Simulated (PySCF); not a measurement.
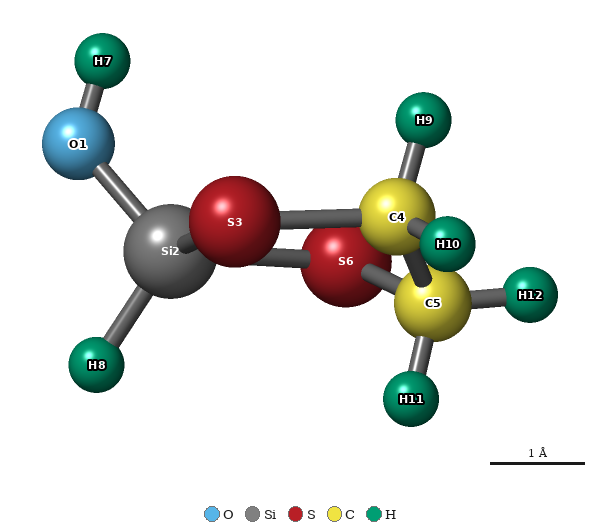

*The input geometry (ball-and-stick view, seen at a tilt; atoms are numbered from 1 in the order of the input).*

Bond lengths as drawn: C–C 1.52 Å, C–H 1.07 to 1.12 Å, C–S 1.79 to 1.82 Å, H–O 0.93 Å, H–Si 1.46 Å, O–Si 1.64 Å and S–Si 2.14 to 2.16 Å.

# C₂H₆OS₂Si: geometry relaxation

System: C₂H₆OS₂Si, SMILES O[SiH]1SCCS1.
Method: PBE0-D3(BJ)/def2-SVP geometry optimisation, gas phase (PySCF 2.14.0).

**Output**
```
step   0  E = -1240.00895398  max force = 0.028984
step   1  E = -1240.01306969  max force = 0.009184
step   2  E = -1240.01355268  max force = 0.002684
step   3  E = -1240.01379215  max force = 0.003092
step   4  E = -1240.01387445  max force = 0.001956
step   5  E = -1240.01391523  max force = 0.000921
step   6  E = -1240.01392897  max force = 0.000888
step   7  E = -1240.01393531  max force = 0.000496
step   8  E = -1240.01393650  max force = 0.000228
optimisation converged
```

**Trajectory as extended XYZ (Å, eV, eV/Å), 9 frames, from step=0 to step=8**
```
12
Properties=species:S:1:pos:R:3:forces:R:3 step=0 energy=-33742.36231
O     2.8716   -0.2791    0.3175    0.3087   1.4036  -0.8403
Si    1.4842    0.4375   -0.1965   -0.2042  -0.2535   0.2770
S     0.0751    0.9840    1.3407    0.6834   0.5627   0.0723
C    -1.2596   -0.0467    0.7499   -1.4904  -0.0051   0.0990
C    -1.3062   -0.1636   -0.7654    0.8414   0.2316   0.8892
S     0.2577   -0.8669   -1.3643    0.2292  -0.2177  -0.3182
H     2.8933   -1.0947    0.7695   -0.1627  -1.4476   0.8256
H     1.9609    1.6098   -0.9252    0.1853   0.3638  -0.1453
H    -1.1948   -1.0275    1.2326    0.0235  -0.2748  -0.0835
H    -2.2081    0.4225    1.1239    0.5170  -0.2078  -0.2351
H    -1.4402    0.8177   -1.2114   -0.2234   0.4133  -0.2339
H    -2.0943   -0.8213   -1.0802   -0.7078  -0.5685  -0.3068
12
Properties=species:S:1:pos:R:3:forces:R:3 step=1 energy=-33742.47431
O     2.9008   -0.5154    0.2235    0.1363  -0.4723   0.2731
Si    1.5471    0.2959   -0.2603   -0.0895   0.0304   0.0519
S     0.1616    0.9032    1.2705   -0.0932  -0.0774  -0.0693
C    -1.2309   -0.1847    0.7487    0.2907   0.1084   0.0335
C    -1.3003   -0.2896   -0.7574   -0.1700  -0.0216  -0.1864
S     0.2632   -0.9288   -1.4681   -0.0383   0.0338   0.0349
H     2.8264   -1.3559    0.7048   -0.1093   0.4474  -0.2638
H     2.1148    1.4898   -0.9281    0.0054   0.0007  -0.0147
H    -1.1121   -1.1748    1.2081    0.0164  -0.0702   0.0393
H    -2.1370    0.2833    1.1557   -0.0904   0.0199   0.0005
H    -1.5241    0.6928   -1.2065    0.0086  -0.0767   0.0384
H    -2.0938   -0.9945   -1.0700    0.1331   0.0774   0.0625
12
Properties=species:S:1:pos:R:3:forces:R:3 step=2 energy=-33742.48745
O     2.8802   -0.5323    0.2422    0.1380  -0.0737   0.0476
Si    1.5500    0.3077   -0.2605   -0.0677   0.0407   0.0084
S     0.1587    0.9257    1.2566   -0.0476  -0.0109  -0.0533
C    -1.2121   -0.1840    0.7450    0.0784   0.0605   0.0573
C    -1.2980   -0.2902   -0.7618   -0.0359  -0.0335  -0.0361
S     0.2677   -0.9076   -1.4796    0.0060   0.0272  -0.0117
H     2.7506   -1.3624    0.7126   -0.0750   0.0374  -0.0307
H     2.1392    1.4935   -0.9255    0.0089  -0.0120   0.0026
H    -1.0715   -1.1730    1.2066   -0.0138  -0.0058  -0.0164
H    -2.1284    0.2672    1.1554   -0.0099  -0.0223   0.0027
H    -1.5434    0.6856   -1.2078    0.0022  -0.0028   0.0050
H    -2.0774   -1.0088   -1.0625    0.0166  -0.0048   0.0246
12
Properties=species:S:1:pos:R:3:forces:R:3 step=3 energy=-33742.49397
O     2.8570   -0.5512    0.2676    0.0929   0.1351  -0.0576
Si    1.5565    0.3251   -0.2607   -0.0354   0.0092  -0.0044
S     0.1502    0.9616    1.2321   -0.0010   0.0447  -0.0220
C    -1.1935   -0.1812    0.7405   -0.0308  -0.0067   0.0166
C    -1.2959   -0.2952   -0.7657    0.0289  -0.0109   0.0477
S     0.2769   -0.8756   -1.4978    0.0041   0.0222  -0.0271
H     2.6611   -1.3735    0.7216   -0.0424  -0.1590   0.0750
H     2.1784    1.4984   -0.9169    0.0096  -0.0067   0.0104
H    -1.0248   -1.1667    1.2012   -0.0136   0.0062  -0.0159
H    -2.1203    0.2431    1.1583    0.0188  -0.0135   0.0069
H    -1.5722    0.6724   -1.2093   -0.0007   0.0161  -0.0229
H    -2.0577   -1.0359   -1.0501   -0.0302  -0.0366  -0.0066
12
Properties=species:S:1:pos:R:3:forces:R:3 step=4 energy=-33742.49621
O     2.8446   -0.5591    0.2858    0.0132   0.0948  -0.0306
Si    1.5598    0.3352   -0.2583   -0.0014  -0.0124  -0.0005
S     0.1407    0.9882    1.2143    0.0142   0.0424  -0.0093
C    -1.1856   -0.1787    0.7370   -0.0493  -0.0277  -0.0113
C    -1.2953   -0.3006   -0.7687    0.0253   0.0010   0.0514
S     0.2831   -0.8547   -1.5098    0.0052   0.0135  -0.0173
H     2.6182   -1.3826    0.7268   -0.0031  -0.1006   0.0403
H     2.2032    1.5015   -0.9052    0.0058  -0.0008   0.0066
H    -0.9994   -1.1607    1.1988   -0.0048   0.0081  -0.0093
H    -2.1173    0.2293    1.1595    0.0161  -0.0016   0.0041
H    -1.5909    0.6605   -1.2149   -0.0021   0.0067  -0.0165
H    -2.0455   -1.0569   -1.0444   -0.0192  -0.0233  -0.0075
12
Properties=species:S:1:pos:R:3:forces:R:3 step=5 energy=-33742.49732
O     2.8362   -0.5617    0.3034   -0.0474   0.0165   0.0086
Si    1.5615    0.3422   -0.2534    0.0214  -0.0185   0.0056
S     0.1299    1.0106    1.1993    0.0129   0.0191  -0.0006
C    -1.1834   -0.1762    0.7327   -0.0254  -0.0216  -0.0154
C    -1.2946   -0.3065   -0.7719    0.0052   0.0045   0.0186
S     0.2895   -0.8399   -1.5178    0.0015   0.0034  -0.0013
H     2.5976   -1.3917    0.7302    0.0244  -0.0067  -0.0085
H     2.2210    1.5043   -0.8912    0.0009   0.0010   0.0010
H    -0.9843   -1.1540    1.1973    0.0029   0.0040   0.0010
H    -2.1183    0.2213    1.1572    0.0043   0.0060  -0.0006
H    -1.6045    0.6483   -1.2228   -0.0013  -0.0035  -0.0055
H    -2.0350   -1.0755   -1.0424    0.0006  -0.0042  -0.0029
12
Properties=species:S:1:pos:R:3:forces:R:3 step=6 energy=-33742.49769
O     2.8323   -0.5601    0.3146   -0.0457  -0.0164   0.0215
Si    1.5617    0.3451   -0.2487    0.0203  -0.0110   0.0049
S     0.1227    1.0212    1.1927    0.0047   0.0019   0.0013
C    -1.1849   -0.1746    0.7294   -0.0024  -0.0068  -0.0073
C    -1.2936   -0.3104   -0.7744   -0.0044   0.0023  -0.0046
S     0.2943   -0.8353   -1.5192   -0.0006  -0.0022   0.0063
H     2.5962   -1.3966    0.7310    0.0220   0.0273  -0.0231
H     2.2273    1.5062   -0.8818   -0.0011   0.0008  -0.0020
H    -0.9810   -1.1496    1.1977    0.0029   0.0007   0.0036
H    -2.1214    0.2200    1.1526   -0.0027   0.0056  -0.0028
H    -1.6092    0.6406   -1.2296   -0.0006  -0.0057   0.0013
H    -2.0287   -1.0854   -1.0435    0.0076   0.0035   0.0009
12
Properties=species:S:1:pos:R:3:forces:R:3 step=7 energy=-33742.49786
O     2.8297   -0.5563    0.3255   -0.0169  -0.0195   0.0190
Si    1.5615    0.3475   -0.2431    0.0082   0.0001   0.0008
S     0.1158    1.0283    1.1888   -0.0035  -0.0081   0.0013
C    -1.1878   -0.1732    0.7260    0.0125   0.0064   0.0033
C    -1.2918   -0.3143   -0.7773   -0.0052  -0.0008  -0.0154
S     0.2999   -0.8349   -1.5174   -0.0018  -0.0054   0.0075
H     2.5995   -1.3997    0.7307    0.0069   0.0255  -0.0184
H     2.2299    1.5085   -0.8737   -0.0018  -0.0001  -0.0029
H    -0.9819   -1.1455    1.1987    0.0001  -0.0011   0.0029
H    -2.1262    0.2211    1.1455   -0.0047   0.0022  -0.0033
H    -1.6103    0.6334   -1.2370   -0.0002  -0.0032   0.0032
H    -2.0227   -1.0936   -1.0460    0.0065   0.0040   0.0020
12
Properties=species:S:1:pos:R:3:forces:R:3 step=8 energy=-33742.49790
O     2.8286   -0.5525    0.3332    0.0078  -0.0056   0.0095
Si    1.5614    0.3492   -0.2391   -0.0032   0.0053  -0.0031
S     0.1113    1.0312    1.1878   -0.0051  -0.0075   0.0009
C    -1.1901   -0.1723    0.7237    0.0117   0.0093   0.0056
C    -1.2897   -0.3172   -0.7796   -0.0015  -0.0016  -0.0113
S     0.3046   -0.8372   -1.5142   -0.0011  -0.0049   0.0049
H     2.6020   -1.4001    0.7304   -0.0047   0.0064  -0.0062
H     2.2297    1.5104   -0.8693   -0.0013  -0.0005  -0.0019
H    -0.9849   -1.1432    1.1997   -0.0018  -0.0010   0.0011
H    -2.1300    0.2227    1.1390   -0.0031  -0.0003  -0.0023
H    -1.6087    0.6288   -1.2424    0.0001  -0.0009   0.0018
H    -2.0184   -1.0983   -1.0483    0.0022   0.0014   0.0010
```

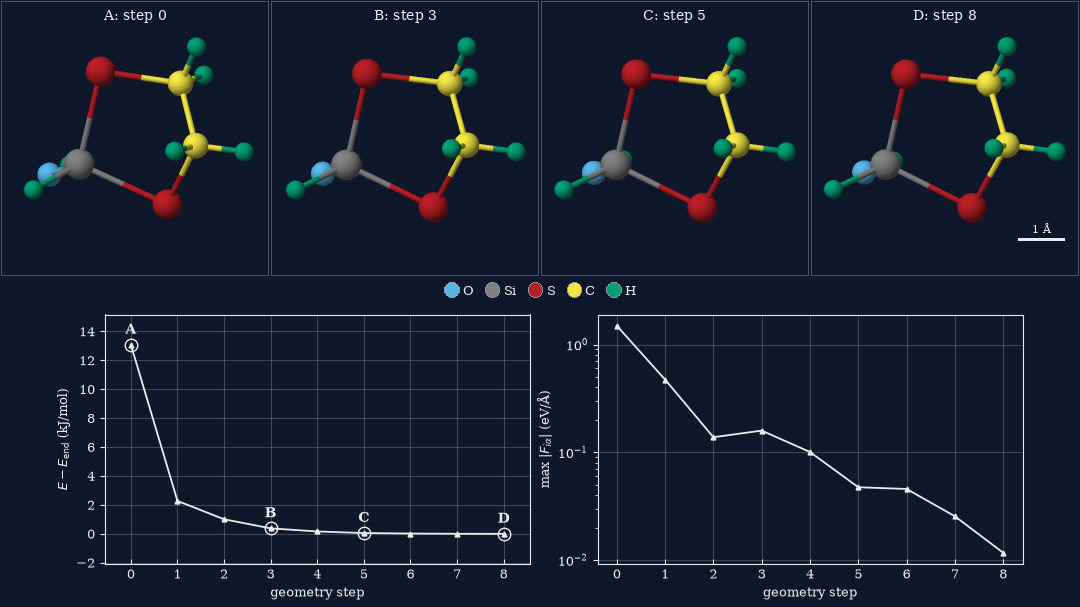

*Frames of the relaxation (ball-and-stick view, seen at a tilt) above the curves, on which the letters mark them (steps are counted from 0).*

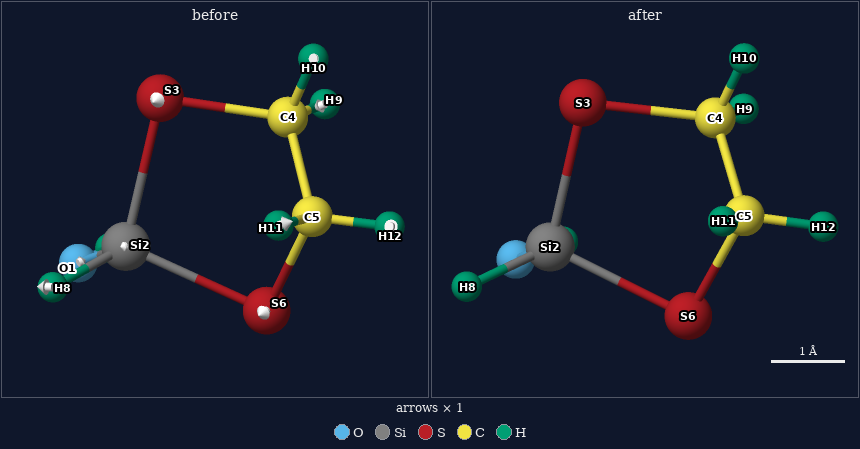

*Before (left) and after (right) the relaxation, at one scale (ball-and-stick view, seen at a tilt). The white arrows give the displacements, at true length.*

Over 8 geometry steps the energy falls by 13.1 kJ/mol. Largest force component: 1.5 eV/Å at the start, 0.012 eV/Å at the end. The atom that moves furthest after the best rigid fit is H7 (0.33 Å). By element the largest moves are H 0.33 Å, S 0.24 Å, O 0.13 Å, Si 0.09 Å, C 0.04 Å. Distances before and after: S3–C4 1.787 → 1.832 Å, O1–H7 0.933 → 0.963 Å, C5–H12 1.074 → 1.101 Å, C4–H10 1.122 → 1.101 Å. Among the angles that change: Si2–O1–H7 123.5° → 116.2°, S6–Si2–H8 113.9° → 116.4°, O1–Si2–S6 112.9° → 110.6°. (Atoms are counted from 1 in the order of the input.)

The run was set up as follows.

**Input**
```
{"job": {"xc": "PBE0", "basis": "def2-SVP", "d3": "d3bj", "grid": 1, "shake": 0.01, "kind": "geom"}, "charge": 0, "multiplicity": 1}
O      2.871650    -0.279060     0.317540
Si     1.484240     0.437480    -0.196450
S      0.075070     0.984050     1.340660
C     -1.259590    -0.046680     0.749910
C     -1.306200    -0.163600    -0.765430
S      0.257700    -0.866870    -1.364330
H      2.893320    -1.094730     0.769460
H      1.960860     1.609770    -0.925200
H     -1.194800    -1.027480     1.232570
H     -2.208070     0.422480     1.123850
H     -1.440210     0.817670    -1.211400
H     -2.094260    -0.821290    -1.080190
```

The first line tells a small driver script what to run in PySCF; the rest is the geometry in Å.

Command:
```bash
OMP_NUM_THREADS=1 python <driver script> task.json out
```

**Summary**

| quantity | value |
| --- | --- |
| outcome | converged |
| total energy | −1240.013936 hartree |
| dipole moment | 2.56 D |
| point group | C1 |
| hardware | 1 CPU thread, shared host |
| wall time | 90 s |
| peak memory | 0.53 GiB |

Hardware: one thread of Arm Neoverse N1. The machine was shared with other jobs.
